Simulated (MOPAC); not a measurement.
CHN: geometry relaxation

CHN, computed with PM3, closed shell (MOPAC 23.2.5).

The atoms were displaced at random from an optimised geometry.

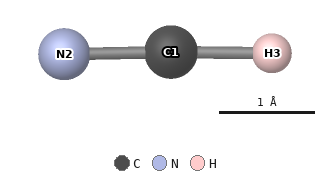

Fig. 1: The starting structure (ball-and-stick view, seen on its broad side; atoms are numbered from 1 in the order of the input).

**Input (mol.mop)**
```
EF CYCLES=300 BONDS MULLIK CHARGE=0 GNORM=0.01 DISP PM3 AUX(PRECISION=6) THREADS=1
job CHN

C     -0.007275    -0.023622     0.010956
N      0.252390     1.044839     0.252169
H     -0.243379    -1.026245    -0.249295
```

Hardware: 1 thread of Arm Neoverse N1, 98 GiB of memory available, shared host.

Command:
```bash
mopac mol.mop
```

**Log**
```
MOPAC v23.2.5
PM3 CALCULATION RESULTS

 *  PM3        - The PM3 Hamiltonian to be used
 *
 *
 *
 *                 CHARGE ON SYSTEM = 0
 *
 *
 *
 *  EF         - USE EF ROUTINE FOR MINIMUM SEARCH
 *  THREADS=1  - MULTI-THREADING NOT USED
 *  CYCLES=    - DO A MAXIMUM OF 300 STEPS
 *  GNORM      - EXIT WHEN GRADIENT NORM DROPS BELOW 0.010
 *  AUX        - OUTPUT AUXILIARY INFORMATION
 *  DISP       - PRINT DISPERSION AND HYDROGEN BOND ENERGIES
 *  BONDS      - FINAL BOND-ORDER MATRIX TO BE PRINTED
 *  MULLIK     - THE MULLIKEN ANALYSIS TO BE PERFORMED
EF CYCLES=300 BONDS MULLIK CHARGE=0 GNORM=0.01 DISP PM3 AUX(PRECISION=6) THREADS=1
 job CHN

   ATOM   CHEMICAL          X               Y               Z
  NUMBER   SYMBOL      (ANGSTROMS)     (ANGSTROMS)     (ANGSTROMS)

     1       C         -0.00727500  *  -0.02362200  *   0.01095600  *
     2       N          0.25239000  *   1.04483900  *   0.25216900  *
     3       H         -0.24337900  *  -1.02624500  *  -0.24929500  *

          CARTESIAN COORDINATES

    NO.       ATOM           X           Y           Z

     1         C         -0.0073     -0.0236      0.0110
     2         N          0.2524      1.0448      0.2522
     3         H         -0.2434     -1.0262     -0.2493

           Empirical Formula: C H N  =     3 atoms

      MOLECULAR POINT GROUP   :   C2v

      RHF CALCULATION, NO. OF DOUBLY OCCUPIED LEVELS = 5

          Geometry optimization using EF

          DIAGONAL MATRIX USED AS START HESSIAN
```

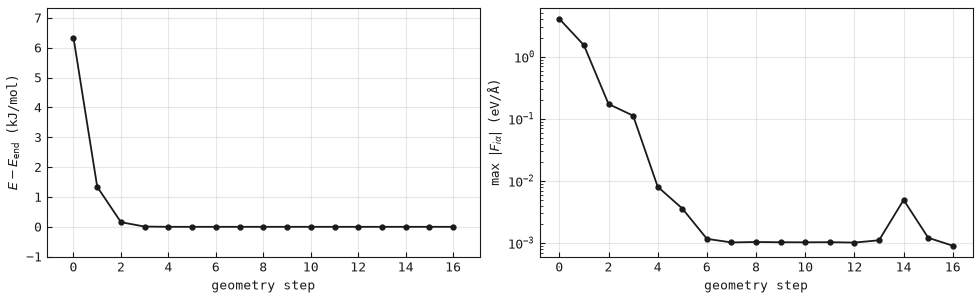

Fig. 2: Progress of the relaxation, step by step (steps are counted from 0).

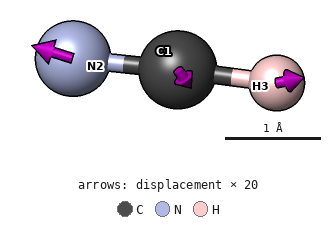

Fig. 3: The starting structure with the displacements as pink arrows, magnified 20 times (ball-and-stick view, seen at a tilt). The two geometries are laid on each other by the best rigid fit. The largest move after the best rigid fit is that of N2, 0.023 Å. Largest moves by element: N 0.023 Å, H 0.016 Å, C 0.014 Å. Distances before and after: C1–N2 1.126 → 1.156 Å, C1–H3 1.062 → 1.070 Å. Over 16 geometry steps the energy falls by 6.33 kJ/mol. Largest force component: 4.1 eV/Å at the start, 0.0009 eV/Å at the end. (Atoms are counted from 1 in the order of the input.)

```
 CYCLE:     1 TIME:   0.000 TIME LEFT:  2.00D  GRAD.:   136.002 HEAT:  34.44940
 CYCLE:     2 TIME:   0.008 TIME LEFT:  2.00D  GRAD.:    45.481 HEAT:  33.25613
 CYCLE:     3 TIME:   0.000 TIME LEFT:  2.00D  GRAD.:     6.858 HEAT:  32.97302
 CYCLE:     4 TIME:   0.000 TIME LEFT:  2.00D  GRAD.:     3.987 HEAT:  32.93809
 CYCLE:     5 TIME:   0.000 TIME LEFT:  2.00D  GRAD.:     0.302 HEAT:  32.93605
 CYCLE:     6 TIME:   0.000 TIME LEFT:  2.00D  GRAD.:     0.107 HEAT:  32.93594
 CYCLE:     7 TIME:   0.000 TIME LEFT:  2.00D  GRAD.:     0.037 HEAT:  32.93594
 CYCLE:     8 TIME:   0.000 TIME LEFT:  2.00D  GRAD.:     0.034 HEAT:  32.93593
 CYCLE:     9 TIME:   0.000 TIME LEFT:  2.00D  GRAD.:     0.033 HEAT:  32.93594
 CYCLE:    10 TIME:   0.008 TIME LEFT:  2.00D  GRAD.:     0.033 HEAT:  32.93593
 CYCLE:    11 TIME:   0.000 TIME LEFT:  2.00D  GRAD.:     0.033 HEAT:  32.93593
 CYCLE:    12 TIME:   0.000 TIME LEFT:  2.00D  GRAD.:     0.033 HEAT:  32.93593
 CYCLE:    13 TIME:   0.000 TIME LEFT:  2.00D  GRAD.:     0.034 HEAT:  32.93593
 CYCLE:    14 TIME:   0.000 TIME LEFT:  2.00D  GRAD.:     0.035 HEAT:  32.93594
 CYCLE:    15 TIME:   0.000 TIME LEFT:  2.00D  GRAD.:     0.141 HEAT:  32.93595
 CYCLE:    16 TIME:   0.000 TIME LEFT:  2.00D  GRAD.:     0.037 HEAT:  32.93594
 CYCLE:    17 TIME:   0.000 TIME LEFT:  2.00D  GRAD.:     0.037 HEAT:  32.93593

 HEAT OF FORMATION IS ESSENTIALLY STATIONARY

 -------------------------------------------------------------------------------
 EF CYCLES=300 BONDS MULLIK CHARGE=0 GNORM=0.01 DISP PM3 AUX(PRECISION=6) THREADS=1
 job CHN

     GEOMETRY OPTIMISED USING EIGENVECTOR FOLLOWING (EF).
     SCF FIELD WAS ACHIEVED

                              PM3 CALCULATION

          FINAL HEAT OF FORMATION =         32.93593 KCAL/MOL =     137.80395 KJ/MOL

          TOTAL ENERGY            =      -6804.21684 KCAL/MOL = ELECTRONIC ENERGY + CORE-CORE REPULSION
          ENERGY OF ATOMS         =       6837.15277 KCAL/MOL
                              SUM =         32.93593 KCAL/MOL
          DISPERSION ENERGY       =          0.00000 KCAL/MOL
                              SUM =         32.93593 KCAL/MOL = FINAL HEAT OF FORMATION

          TOTAL ENERGY            =       -295.05877 EV
          ELECTRONIC ENERGY       =       -549.27994 EV
          CORE-CORE REPULSION     =        254.22117 EV
          COSMO AREA              =         61.16 SQUARE ANGSTROMS
          COSMO VOLUME            =         43.48 CUBIC ANGSTROMS

          GRADIENT NORM           =          0.03703          =       0.02138 PER ATOM
          IONIZATION POTENTIAL    =         12.602004 EV
          HOMO LUMO ENERGIES (EV) =        -12.602  1.457
          NO. OF FILLED LEVELS    =          5
          MOLECULAR WEIGHT        =         27.0256         POINT GROUP:  C*v

          MOLECULAR DIMENSIONS (Angstroms)

            Atom       Atom       Distance
            H     3    N     2     2.22589
            C     1    N     2     0.00002
            H     3    C     1     0.00000

          SCF CALCULATIONS        =         21

          WALL-CLOCK TIME         =      0.023 SECONDS
          COMPUTATION TIME        =      0.023 SECONDS

   ATOM   CHEMICAL          X               Y               Z
  NUMBER   SYMBOL      (ANGSTROMS)     (ANGSTROMS)     (ANGSTROMS)

     1       C         -0.00802971  *  -0.03432330  *   0.00026271  *
     2       N          0.25539582  *   1.06067132  *   0.25951814  *
     3       H         -0.25197896  *  -1.04832386  *  -0.23977743  *

                             CARTESIAN COORDINATES

   1    C       -0.008029710    -0.034323303     0.000262707
   2    N        0.255395823     1.060671319     0.259518139
   3    H       -0.251978956    -1.048323859    -0.239777433

           Empirical Formula: C H N  =     3 atoms

      MOLECULAR POINT GROUP   :   C*v

                  EIGENVALUES
 -31.27195 -19.82023 -13.29204 -13.29204 -12.60200   1.45736   1.45736   2.09315
   6.49118

              NET ATOMIC CHARGES AND DIPOLE CONTRIBUTIONS

  ATOM NO.   TYPE          CHARGE      No. of ELECS.   s-Pop       p-Pop
    1          C          -0.159913        4.1599     1.28148     2.87843
    2          N          -0.067012        5.0670     1.74650     3.32051
    3          H           0.226925        0.7731     0.77307
 DIPOLE           X         Y         Z       TOTAL
 POINT-CHG.    -0.351    -1.458    -0.345     1.538
 HYBRID        -0.264    -1.097    -0.260     1.158
 SUM           -0.615    -2.555    -0.605     2.696

          ATOMIC ORBITAL ELECTRON POPULATIONS

     Atom    s        px        py        pz
    1  C   1.28148   0.95191   0.97465   0.95187
    2  N   1.74650   1.05842   1.20394   1.05814
    3  H   0.77307

          BONDING CONTRIBUTION OF EACH M.O.

  1.6192  1.8879  1.9951  1.9951  0.3503 -1.9951 -1.9951 -1.9593 -1.8981

            (VALENCIES)   BOND ORDERS

     1  C     (3.904)     2  N 2.975     3  H 0.928

     2  N     (2.996)     1  C 2.975     3  H 0.020

     3  H     (0.949)     1  C 0.928     2  N 0.020

           MULLIKEN POPULATION ANALYSIS

        MULLIKEN POPULATIONS AND CHARGES

      NO.  ATOM   POPULATION      CHARGE
        1    C     4.240285     -0.240285
        2    N     5.099726     -0.099726
        3    H     0.659989      0.340011

          Chemical-Potential Equalization

          Energy                    =                  NaN   kcal/mol
          Pot(1)                    =                  NaN   eV
          Dipole correction(1)      =                  NaN   au

 *                    *
 * JOB ENDED NORMALLY *
 *                    *

 TOTAL JOB TIME:             0.03 SECONDS

 == MOPAC DONE ==
```

**Trajectory as extended XYZ (Å, eV, eV/Å), 17 frames, from step=0 to step=16**
```
3
Properties=species:S:1:pos:R:3:forces:R:3 step=0 energy=1.49387
C    -0.0073   -0.0236    0.0110   -0.8914  -3.7826  -0.9852
N     0.2524    1.0448    0.2522    0.9781   4.0832   0.9906
H    -0.2434   -1.0262   -0.2493   -0.0867  -0.3006  -0.0053
3
Properties=species:S:1:pos:R:3:forces:R:3 step=1 energy=1.44212
C    -0.0113   -0.0407    0.0067    0.3940   1.5353   0.2476
N     0.2563    1.0611    0.2560   -0.1721  -0.6557  -0.0872
H    -0.2439   -1.0279   -0.2490   -0.2219  -0.8797  -0.1604
3
Properties=species:S:1:pos:R:3:forces:R:3 step=2 energy=1.42985
C    -0.0100   -0.0354    0.0075    0.0242  -0.0089  -0.1253
N     0.2566    1.0624    0.2566   -0.0517  -0.1644   0.0195
H    -0.2496   -1.0510   -0.2539    0.0276   0.1733   0.1058
3
Properties=species:S:1:pos:R:3:forces:R:3 step=3 energy=1.42833
C    -0.0083   -0.0342    0.0019   -0.0232  -0.1112  -0.0474
N     0.2555    1.0603    0.2587    0.0259   0.1125   0.0356
H    -0.2512   -1.0475   -0.2424   -0.0027  -0.0013   0.0118
3
Properties=species:S:1:pos:R:3:forces:R:3 step=4 energy=1.42824
C    -0.0082   -0.0344    0.0007    0.0020   0.0064  -0.0058
N     0.2554    1.0607    0.2593    0.0005   0.0016   0.0038
H    -0.2517   -1.0480   -0.2406   -0.0025  -0.0080   0.0020
3
Properties=species:S:1:pos:R:3:forces:R:3 step=5 energy=1.42824
C    -0.0080   -0.0343    0.0003    0.0000   0.0036  -0.0007
N     0.2554    1.0607    0.2595    0.0000  -0.0027   0.0005
H    -0.2520   -1.0483   -0.2398    0.0000  -0.0009   0.0002
3
Properties=species:S:1:pos:R:3:forces:R:3 step=6 energy=1.42824
C    -0.0080   -0.0343    0.0002   -0.0012   0.0004   0.0004
N     0.2554    1.0607    0.2595    0.0008  -0.0004  -0.0001
H    -0.2520   -1.0483   -0.2397    0.0004   0.0000  -0.0003
3
Properties=species:S:1:pos:R:3:forces:R:3 step=7 energy=1.42824
C    -0.0080   -0.0343    0.0002   -0.0010   0.0003  -0.0004
N     0.2554    1.0607    0.2595    0.0007  -0.0002   0.0005
H    -0.2520   -1.0483   -0.2397    0.0003   0.0000   0.0000
3
Properties=species:S:1:pos:R:3:forces:R:3 step=8 energy=1.42824
C    -0.0080   -0.0343    0.0002   -0.0010   0.0003  -0.0003
N     0.2554    1.0607    0.2595    0.0007  -0.0003   0.0004
H    -0.2520   -1.0483   -0.2397    0.0003  -0.0001  -0.0001
3
Properties=species:S:1:pos:R:3:forces:R:3 step=9 energy=1.42824
C    -0.0080   -0.0343    0.0002   -0.0010   0.0003  -0.0003
N     0.2554    1.0607    0.2595    0.0007  -0.0003   0.0004
H    -0.2520   -1.0483   -0.2397    0.0003  -0.0001  -0.0001
3
Properties=species:S:1:pos:R:3:forces:R:3 step=10 energy=1.42824
C    -0.0080   -0.0343    0.0002   -0.0010   0.0003  -0.0003
N     0.2554    1.0607    0.2595    0.0007  -0.0003   0.0004
H    -0.2520   -1.0483   -0.2397    0.0003  -0.0001   0.0000
3
Properties=species:S:1:pos:R:3:forces:R:3 step=11 energy=1.42824
C    -0.0080   -0.0343    0.0002   -0.0010   0.0003  -0.0003
N     0.2554    1.0607    0.2595    0.0007  -0.0003   0.0004
H    -0.2520   -1.0483   -0.2397    0.0003  -0.0001  -0.0001
3
Properties=species:S:1:pos:R:3:forces:R:3 step=12 energy=1.42824
C    -0.0080   -0.0343    0.0002   -0.0010   0.0003  -0.0004
N     0.2554    1.0607    0.2595    0.0007  -0.0003   0.0004
H    -0.2520   -1.0483   -0.2397    0.0003  -0.0001   0.0000
3
Properties=species:S:1:pos:R:3:forces:R:3 step=13 energy=1.42824
C    -0.0080   -0.0343    0.0002   -0.0011   0.0004   0.0001
N     0.2554    1.0607    0.2595    0.0008  -0.0003   0.0001
H    -0.2520   -1.0483   -0.2397    0.0003  -0.0001  -0.0002
3
Properties=species:S:1:pos:R:3:forces:R:3 step=14 energy=1.42824
C    -0.0081   -0.0344    0.0005   -0.0002  -0.0004  -0.0049
N     0.2554    1.0607    0.2594    0.0003   0.0002   0.0029
H    -0.2519   -1.0483   -0.2401   -0.0001   0.0003   0.0020
3
Properties=species:S:1:pos:R:3:forces:R:3 step=15 energy=1.42824
C    -0.0080   -0.0343    0.0002   -0.0012   0.0002   0.0003
N     0.2554    1.0607    0.2595    0.0009  -0.0002  -0.0002
H    -0.2520   -1.0483   -0.2397    0.0003  -0.0001  -0.0001
3
Properties=species:S:1:pos:R:3:forces:R:3 step=16 energy=1.42824
C    -0.0080   -0.0343    0.0003   -0.0009   0.0004  -0.0008
N     0.2554    1.0607    0.2595    0.0006  -0.0003   0.0006
H    -0.2520   -1.0483   -0.2398    0.0003  -0.0001   0.0002
```

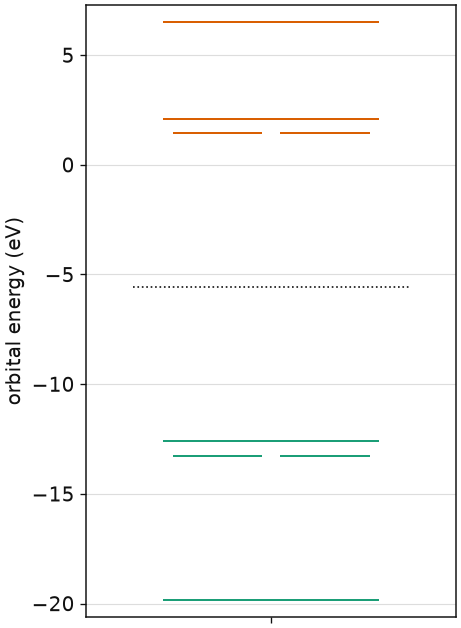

Fig. 4: Orbital energies near the frontier; the dotted line parts filled from empty levels, and levels within 0.02 eV of each other stand side by side. Highest filled −12.60 eV, lowest empty 1.46 eV, 14.06 eV apart.

**Summary**

| quantity | value |
| --- | --- |
| outcome | converged |
| total energy | −10.843210 hartree |
| dispersion energy | 0.000000 hartree |
| heat of formation | 32.94 kcal/mol |
| basis functions | 9 |
| largest force | 0.001 eV/Å |
| HOMO | −12.60 eV |
| LUMO | 1.46 eV |
| dipole moment | 2.70 D |
| peak memory | 0.077 GiB |

Notes on the run: HEAT OF FORMATION IS ESSENTIALLY STATIONARY. MOPAC's energies along a path are heats of formation.
